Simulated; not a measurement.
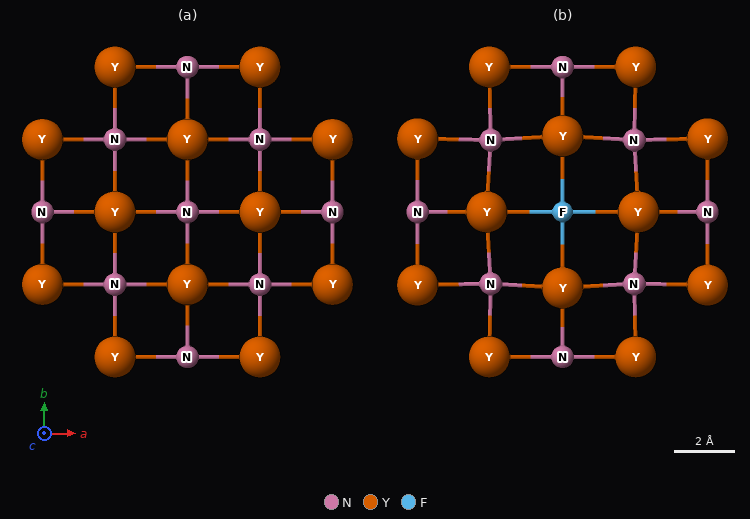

Left: perfect YN. Right: the same region with one point defect, after relaxing the atoms in a supercell of 64 sites. The picture is a ball-and-stick view of the atoms within 6.0 Å of one point, in a slice 4.2 Å thick across the line of sight, seen along the c axis.

Method: DFT, PBEsol, PAW, plane waves. Set-up: plane-wave cutoff 420 eV; k-point mesh 1 × 1 × 1; mesh shifted by (0.25, 0.25, 0.25); no spin polarisation. Fermi-Dirac smearing of 0.01 eV. A uniform background neutralises the charged cell. The axes drawn are those of the host's conventional cell.

Which defect is it?

Answer. A nitrogen atom is replaced by fluorine.

The charge state of the cell is +2.

What does the relaxation do around it?

Answer. In the host the N atom has 6 Y at 2.43 Å; the F atom ends with 6 Y at 2.54 Å. Of the host's atoms, a yttrium atom moves furthest from its site, by 0.11 Å.

Limits of the set-up: the cell is charged, on a uniform background, and energies carry no finite-size correction.

Cost: a run of the PBEsol relaxation behind this (64 atoms in its input) took 3.9 s of wall time on one NVIDIA GB200 GPU, with 8 threads of Arm Neoverse V2. The machine was shared, so the time is rough. The program was a development build.
